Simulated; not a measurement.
```xyz
2
charge 0, multiplicity 1
H    -1.9613    0.8572    0.2198
Br   -3.0909    1.5573    0.7217
```

Describe the molecule in this file.

The molecule is HBr. The point group is C∞v.

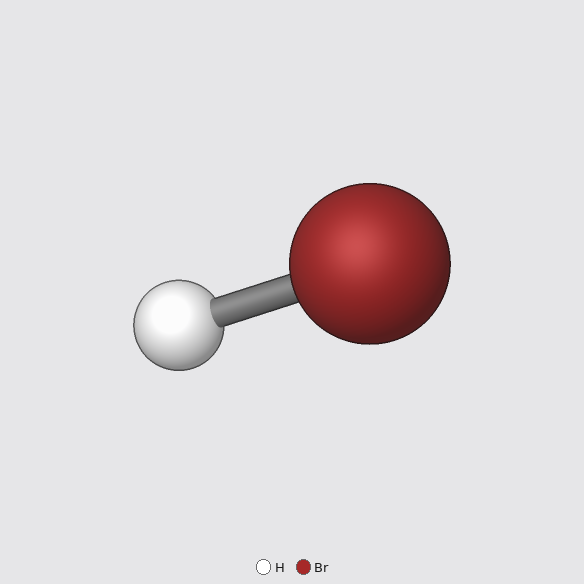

(Drawn from a calculation with the program.)
